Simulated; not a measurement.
# One Cr layer on Nb(110): magnetic order against temperature

One layer of Cr on Nb(110), with two substrate layers in the cell. Classical Heisenberg spins (832 of them), simulated by Monte Carlo with exchange couplings computed with PBE.

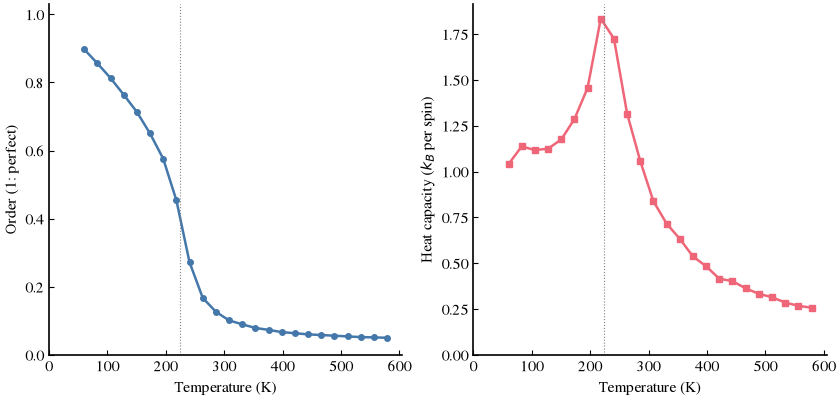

The heat capacity peaks near 224 K, where the antiferromagnetic order breaks down; the grid of temperatures makes this uncertain by some 23 K. Mean-field theory with the same couplings puts the transition at 488 K, about 120 % higher, because it leaves out the fluctuations of neighbouring spins. Couplings and temperature belong to the order that was computed; the real material may order differently. Above the peak a little order remains because the simulated piece of crystal is finite, and the scatter of the points is statistical. Towards low temperature the heat capacity tends to one k_B per spin, not to zero: the spins are classical vectors. In a single layer without magnetic anisotropy thermal spin waves destroy long-range order at any temperature above zero, so this crossover belongs to the finite simulation cell.

This is a model film: the layers stand at the distances of touching spheres on the lattice of the substrate and weren't relaxed.

Run time: 16 min on 4 threads of Arm Neoverse V1, shared host (SCF, exchange couplings and bands, from a saved state, PBE, spin-polarised, Nb2Cr, 6 atoms, k-mesh 6×12×1, cutoff 420 eV). The earlier runs whose files it reads are not counted.
